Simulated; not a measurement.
# OCH3 on Zr(0001), fcc start, 2x2 cell: work function, bands and core levels, part 3 of 4

Aim: how the adsorbate changes the work function, the valence spectrum and the core levels in OCH3 on Zr(0001), fcc start, 2x2 cell.

DFT, PBE, plane-wave PAW, default files, scalar-relativistic.

So far, work function, upper face (eV): step 2 (the clean face) 4.16; step 3 (relaxing the atoms) 3.00.

### 4. Bands by layer

The main run: bands along the zone's path, each state's share in the top and middle regions, the DOS and the planar potential. The cell holds 4 small cells, so the bands are unfolded.

File input.yaml:

```yaml
crystal:
  lattice:
    - [6.46, 0.0, 0.0]
    - [3.23, 5.5945241084, 0.0]
    - [0.0, 0.0, 25.705]
  atoms:
    - { symbol: H, position: [0.3514156433, 0.0876674342, 0.7121057093] }
    - { symbol: H, position: [0.0608881403, 0.3514317287, 0.7120979248] }
    - { symbol: H, position: [0.087652196, 0.0609033341, 0.7120925962] }
    - { symbol: C, position: [0.1666634844, 0.1666653227, 0.6977682843] }
    - { symbol: O, position: [0.1667064775, 0.1666596021, 0.6415239757] }
    - { symbol: Zr, position: [-0.0014344162, -0.0015985171, 0.5925058555] }
    - { symbol: Zr, position: [0.5030399021, -0.0014369231, 0.5925104444] }
    - { symbol: Zr, position: [-0.0016000793, 0.503030251, 0.5925074672] }
    - { symbol: Zr, position: [0.5000285433, 0.499996545, 0.5879796302] }
    - { symbol: Zr, position: [0.837439718, 0.3311939582, 0.4965035724] }
    - { symbol: Zr, position: [0.3312148269, 0.3313833514, 0.4965070975] }
    - { symbol: Zr, position: [0.8333499889, 0.8333298872, 0.4955261728] }
    - { symbol: Zr, position: [0.3313898551, 0.8374177733, 0.4965057988] }
    - { symbol: Zr, position: [0.0, 0.0, 0.392336121] }
    - { symbol: Zr, position: [0.5, 0.0, 0.392336121] }
    - { symbol: Zr, position: [0.0, 0.5, 0.392336121] }
    - { symbol: Zr, position: [0.5, 0.5, 0.392336121] }
    - { symbol: Zr, position: [0.833333333, 0.333333333, 0.291772029] }
    - { symbol: Zr, position: [0.333333333, 0.333333333, 0.291772029] }
    - { symbol: Zr, position: [0.833333333, 0.833333333, 0.291772029] }
    - { symbol: Zr, position: [0.333333333, 0.833333333, 0.291772029] }
kpoints:
  mp_grid: { grid: [6, 6, 1] }
scf:
  occupations: { method: fermi_dirac, width: 0.05 }
  n_extra_bands: 27
hamiltonian:
  xc: pbe
  pseudopotentials: { kind: paw }
output:
  forces: true
  write_potential: true
  volumetric_format: []
  dos:
    projected:
      site_lists:
        adsorbate: [0, 1, 2, 3, 4]
        layer_1: [5, 6, 7, 8]
        layer_2: [9, 10, 11, 12]
        layer_3: [13, 14, 15, 16]
        other_layers: [17, 18, 19, 20]
    de: 0.05
    e_range: [-30, 12]
    method: { smearing: { sigma: 0.15, scheme: gaussian } }
  eigenstates:
    kpoints:
      - [0.33333333, -0.33333333, 0.0]
      - [0.25, -0.375, 0.0]
      - [0.16666667, -0.41666667, 0.0]
      - [0.08333333, -0.45833333, 0.0]
      - [0.0, 0.5, 0.0]
      - [-0.08333333, 0.45833333, 0.0]
      # [... 29 more points ...]
      - [0.25, 0.5, 0.0]
      - [0.29166667, -0.41666667, 0.0]
    e_range: [-8.0, 4.0]
    unfold:
      supercell_matrix: [[2, 0, 0], [0, 2, 0], [0, 0, 1]]
      layers:
        axis: 3
        edges: [0.13616, 0.384167, 0.406848, 0.59703, 0.617015, 0.867716]
efield:
  axis: 3
  dipole_correction: true
```

Run with:

```bash
$ dft run input.yaml --threads 8 --pin off --max-ram 20480MiB --backend cpu --events-out ev --progress --plain --runs-dir out
```

Numbers of over 12 decimals in the logs are rounded to 6 here.

The program printed:

```text
[...]
Crystal: 21 atoms, lattice volume = 928.995 Å³
Basis set: ecut = 420 eV, 18133 PW (Γ), exchange–correlation on 90×90×360 points (8 copies of the dense FFT grid, shifted against one another)
Bands: 130, of which v1, the nominal top of the filled ones, is band 103 counted from 1 (102 counted from 0)
Symmetry: 1 space group operations
[...]
k-points: 20 of 36 (time reversal used)
[...]
SCF iter   1: F=—  HF=-67802.613910 eV  |F-HF|=—  |Δ(HF+E_count)|=         —  Δρ=7.26e-3  dr2=1.90e1  ethr=1.77e-3  p=0.275 e·Å  D=5.36e-2 V/Å  ΔV_dip=-1.38 eV  dr2_dipole=1.13e1  V_vac-E_F(+/−)=2.86/4.25 eV  ⟨swp⟩=8.2  Hψ=11746  notcnv=0  defer=10
[...]
SCF iter   9: F=-67802.397003 eV  HF=-67802.397003 eV  |F-HF|=9.81e-9  |Δ(HF+E_count)|=   1.25e-7  Δρ=1.93e-6  dr2=5.67e-8  ethr=4.88e-11  p=0.239 e·Å  D=4.66e-2 V/Å  ΔV_dip=-1.20 eV  dr2_dipole=4.80e-9  V_vac-E_F(+/−)=3.00/4.20 eV  ⟨swp⟩=21.0  Hψ=20071  notcnv=0
[...]
SCF 1 converged in 9 iterations: F = -67802.397003 eV  dr2 = 5.67e-8
[...]
efield: sawtooth ramp at fractional position 0.9519 (kept from the solve that this one continues, or follows in the run), width 0.1000; the density the first Hamiltonian is built on has a dipole p = 0.239 e·Å; the dipole correction subtracts the counter field D = 4.66e-2 V/Å, which shifts the + side's vacuum level by -1.20 eV against the − side's; the planar-averaged density in the ramp window peaks in size at 1.9e-5 e/Å³
[...]
SCF converged after 9 iterations
Free energy (F): -67802.397003 eV
[...]
Internal energy: -67802.171635 eV  (E = F + TS)
E sigma→0 (E₀):  -67802.284319 eV
Entropy (-TS):   -0.225369 eV (-10.732 meV/atom)
Fermi energy:    3.847158 eV
Dipole field:    D = 0.046592 V/Å  (p = 0.239202 e·Å, saw-weighted, corrected)
Work function:   Φ+ = 3.0048 eV   Φ− = 4.2022 eV
[...]
--- Forces (eV/Å), atoms counted from 1 ---
  atom   1  H     -0.00695895     0.00136922    -0.00465776
  atom   2  H      0.00222419    -0.00709558    -0.00485227
  atom   3  H      0.00460731     0.00524724    -0.00451300
  atom   4  C      0.00018493     0.00040680     0.01473986
  atom   5  O     -0.00083692     0.00016694    -0.00173475
  atom   6  Zr    -0.00840702    -0.00531032     0.00051779
  atom   7  Zr     0.00946064    -0.00520411    -0.00030306
  atom   8  Zr     0.00007615     0.01042419     0.00023191
  atom   9  Zr    -0.00015017     0.00000124    -0.00301076
  atom  10  Zr    -0.00245002     0.00166550     0.00091370
  atom  11  Zr     0.00256387     0.00115759     0.00100450
  atom  12  Zr    -0.00029634     0.00003754     0.00082280
  atom  13  Zr    -0.00012003    -0.00284951     0.00099080
  atom  14  Zr     0.03209963     0.01751644    -0.54815324
  atom  15  Zr    -0.03129223     0.01906479    -0.54796358
  atom  16  Zr    -0.00078598    -0.03659600    -0.54808583
  atom  17  Zr     0.00001112     0.00000765    -0.50248069
  atom  18  Zr    -0.03614702     0.02123343     0.55367136
  atom  19  Zr     0.03650317     0.02070296     0.55374116
  atom  20  Zr     0.00005888     0.00000112     0.48555741
  atom  21  Zr    -0.00034481    -0.04194660     0.55371804
  max |Σ_I F_I| component: 1.54e-4 eV/Å
--- Band table (eV; the first three rows and the last of 20) ---
  k-point 0: bands = [... 99 lower, 3.9235, 4.0932, 4.3632, 4.4546, 4.5136, 4.5137, 4.6556, 4.6557, ... 23 higher]
  k-point 1: bands = [... 99 lower, 3.9173, 4.0491, 4.1770, 4.2202, 4.2907, 4.3129, 4.4594, 4.4943, ... 23 higher]
  k-point 2: bands = [... 99 lower, 3.7257, 3.8023, 3.8674, 3.9002, 3.9508, 3.9737, 4.0857, 4.1720, ... 23 higher]
  k-point 19: bands = [... 99 lower, 3.4968, 3.5245, 3.5666, 3.6724, 3.7079, 3.8103, 3.8690, 3.9827, ... 23 higher]
```

It took 2.6 min on 8 threads of Arm Neoverse V2, shared host; peak memory 7.3 GiB.

Numbers from this step:

- Fermi energy: 3.847 eV
- share of occupied states in no projected shell: 0.0075 of the occupied states in the window
- DOS at the Fermi level: 27.21 states/eV/cell

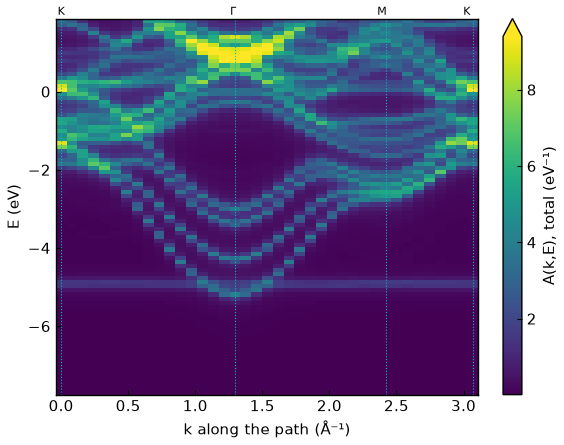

A(k,E), total over k along the path and E. Zero: Fermi level.

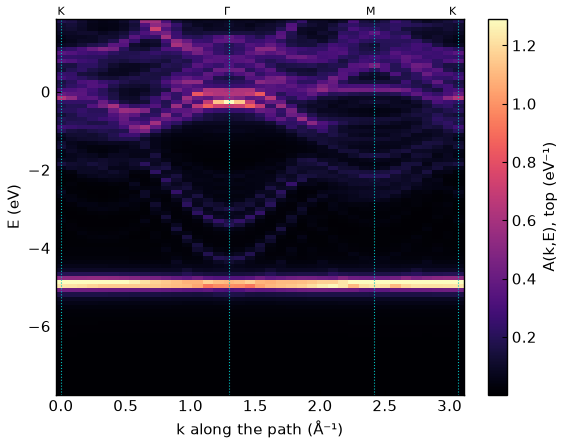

A(k,E), top over k along the path and E. Zero: Fermi level.

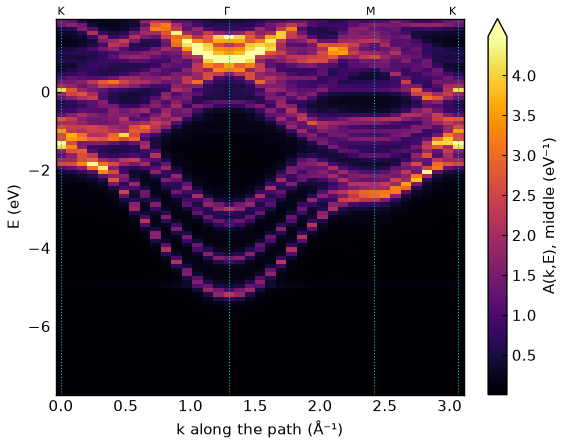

A(k,E), middle over k along the path and E. Zero: Fermi level.

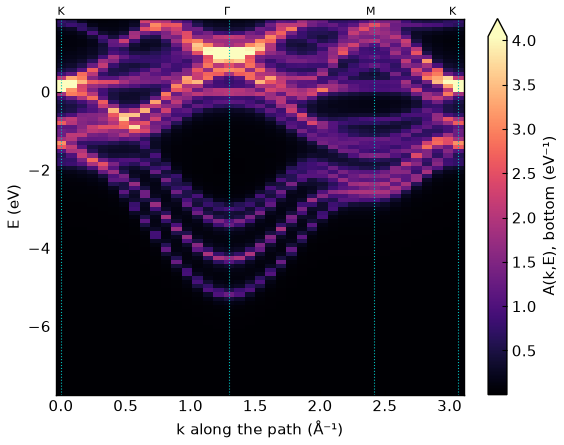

A(k,E), bottom over k along the path and E. Zero: Fermi level.

Peaks of A(k,E) at the labelled points: for each region the eleven nearest the zero at most, each over 6 % of that point's highest, less those above the energy where the solved bands run out; weight and spread sum the levels within three half widths or 0.3 eV, so near peaks share levels. Peaks of the spectral function, the first 40 of 114 rows:

```tsv
point	weight on	E (eV)	A (1/eV)	weight near the peak	rms spread of levels (eV)
K	total	-4.94	1.452	0.513	0.052
K	total	-4.9	1.462	0.513	0.052
K	total	-1.84	3.687	1.016	0.052
K	total	-1.34	8.998	3.501	0.117
K	total	-1.04	5.951	4.184	0.218
K	total	-0.76	6.476	2.617	0.134
K	total	0.06	10.82	4.462	0.118
K	total	0.78	1.531	0.578	0.121
K	total	1	1.6	0.57	0.114
K	total	1.78	3.847	1.176	0.067
K	top	-1.84	0.149	0.038	0.04
K	top	-1.4	0.138	0.035	0.038
K	top	-0.94	0.298	0.108	0.113
K	top	-0.7	0.193	0.14	0.2
K	top	-0.46	0.221	0.066	0.117
K	top	-0.14	0.685	0.205	0.086
K	top	0.38	0.322	0.085	0.064
K	top	0.78	0.355	0.162	0.122
K	top	1	0.375	0.159	0.113
K	top	1.58	0.112	0.06	0.137
K	middle	-1.84	2.534	0.712	0.051
K	middle	-1.34	5.07	1.895	0.117
K	middle	-1.02	3.563	1.546	0.156
K	middle	-0.7	2.752	1.072	0.135
K	middle	0.04	4.084	1.333	0.108
K	middle	0.78	0.625	0.257	0.121
K	middle	1	0.704	0.253	0.113
K	middle	1.76	1.837	0.565	0.073
K	bottom	-1.82	0.741	0.197	0.055
K	bottom	-1.74	0.717	0.197	0.055
K	bottom	-1.3	3.172	1.312	0.128
K	bottom	-1.06	1.465	1.606	0.247
K	bottom	-0.76	3.112	0.817	0.083
K	bottom	0.12	6.179	2.549	0.089
K	bottom	1.76	0.902	0.247	0.043
Γ	total	-4.92	2.089	1.407	0.117
Γ	total	-4.28	3.947	0.964	0
Γ	total	-3.36	3.904	0.933	0
Γ	total	-2.98	3.949	0.95	0.022
Γ	total	-0.3	4.025	1.803	0.142
```

The DOS has structure finer than the step of the table below, so its rows give means over 2.5 eV, whole bins alone (the curve runs from -29.5 to 1.52 eV). Peaks (eV: height): total -27.18: 87.4, -26.77: 101, -0.78: 28.8, 0.93: 34.4; Zr 4d -1.88: 20.5, -0.78: 25.2, 0.23: 25.3, 0.93: 30.1; Zr 5s -3.98: 2.99, -3.17: 5.23, -2.67: 6.59, -0.78: 2.40; O 2p -13.78: 0.811, -8.38: 6.44, -4.88: 6.43; Zr 5p* -21.88: 0.342, -8.28: 0.349, -0.68: 1.12, 1.02: 2.17.

* holds the states left over by the projection beside any projected weight of its own. The DOS by E, zero at the Fermi level; means over each step; 7 of 10 lines; values in states/eV/cell:

```tsv
E (eV)	total	Zr 4d	Zr 5s	O 2p	Zr 5p*	C 2p	H 1s
-27.5	37.5	0.302	0.205	0.0161	0	0.00431	0.00123
-25.0	0.872	0.00281	0.00108	2.7e-5	0	0	0
-22.5	0.800	0.0297	0.0177	0.0189	0.0383	0.0627	0.0257
-20.0	0	0	0	0	0	0	0
-17.5	0	0	0	0	0	0	0
-15.0	0.413	0.00657	0.00193	0.0469	0.00214	0.0158	0.123
-12.5	0.387	0.00614	0.00180	0.0438	0.00201	0.0148	0.115
-10.0	0.00372	2.1e-4	1.2e-4	0.00192	7.4e-5	9.7e-4	3.4e-4
-7.5	2.40	0.0904	0.0417	0.879	0.0477	0.924	0.397
-5.0	2.58	0.213	0.952	0.845	0.0465	0.239	0.285
-2.5	12.8	9.13	3.28	0.0530	0.304	0.00789	0.00481
0.0	25.6	22.2	1.77	0.0632	1.44	0.0105	0.0305
```

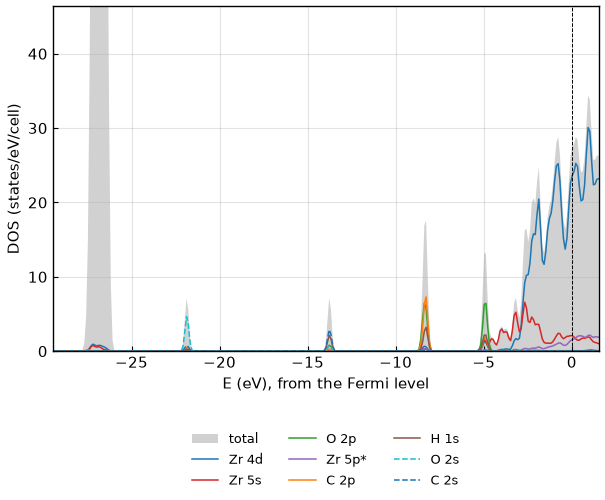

DOS against E. The peaks of deep states run off the scale.

Simulated valence spectra by photon energy, shown to 13 eV, since a deeper line would dwarf them at some energies; the 100 % can be that line's tail at the edge; this run's widths, added to any smearing of the DOS itself: Gaussian 0.35 eV, Lorentzian 0.05 eV plus 0.03 an eV of depth. Intensity against binding energy, zero at the Fermi level; values in % of the maximum within 13 eV:

```tsv
binding energy (eV)	21.2 eV	100 eV	600 eV	1486.7 eV	5414.7 eV
0	45.5	3.58	45.7	46.3	48.0
2	73.0	8.39	74.5	77.0	98.6
4	2.78	5.17	4.24	7.31	33.0
6	1.07	2.82	0.738	1.07	2.86
8	19.4	47.5	3.41	2.56	4.43
10	0.631	1.82	0.648	1.15	3.12
12	-	1.22	0.824	1.50	4.04
```

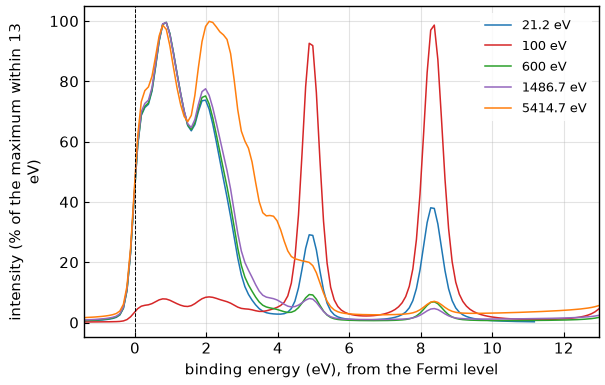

Intensity against binding energy.

Maxima picked by a test of local sharpness, so broad peaks and shoulders can be missing; peaks within 0.45 eV of a curve's cut are left out. Valence peaks, by row:

```tsv
photon energy (eV)	binding energy (eV)	height (% of the maximum within 13 eV)	main shell	its share (%)
21.2	8.3	38.69	C 2p	45.27
21.2	4.9	29.7	O 2p	49.06
21.2	1.95	74.16	Zr 4d	98.77
21.2	0.85	100	Zr 4d	99.27
100	26.8	38.4	Zr 4p	95.56
100	21.85	35.97	O 2s	83.5
100	13.75	32.06	C 2s	53.33
100	8.35	100	O 2p	74.47
100	4.9	94.53	O 2p	89.55
100	2.05	8.499	O 2p	34.2
100	0.8	7.876	Zr 4d	48.24
600	26.8	470.7	Zr 4p	99.49
600	21.85	19.07	O 2s	66.52
600	13.75	8.144	C 2s	50.09
600	8.35	6.933	O 2p	50.51
600	4.9	9.418	O 2p	42.27
600	1.95	75.48	Zr 4d	94.84
600	0.85	100	Zr 4d	97.14
1487	26.8	1050	Zr 4p	99.75
1487	21.9	25.38	O 2s	49.82
1487	13.75	8.256	C 2s	42.66
1487	8.35	4.649	Zr 4d	31.19
1487	4.9	8.022	Zr 4d	41.63
1487	1.95	77.74	Zr 4d	88.87
1487	0.85	100	Zr 4d	93.96
5415	26.8	3055	Zr 4p	99.82
5415	21.95	56.59	Zr 4p	60.53
5415	13.75	14.57	C 2s	33.49
5415	8.35	7.03	Zr 4p	33.68
5415	2.1	100	Zr 5s	50.77
5415	0.8	98.92	Zr 4d	68.05
```

(Part 3 of 4 ends here.)

[Logs are printed without paths, hosts, clocks, repeated set-up lines and the standing remarks that a program may print on its own settings, such as how far it seeks lower states.]

[Hosts, paths, dates, database ids (printed as entryN), source tags and the programs' standing remarks are cut or masked in the printed files.]

[Maps of the electrostatic potential energy from the program leave out the sawtooth potential of an applied field or a dipole correction, so their vacuum need not be flat; work functions include it.]
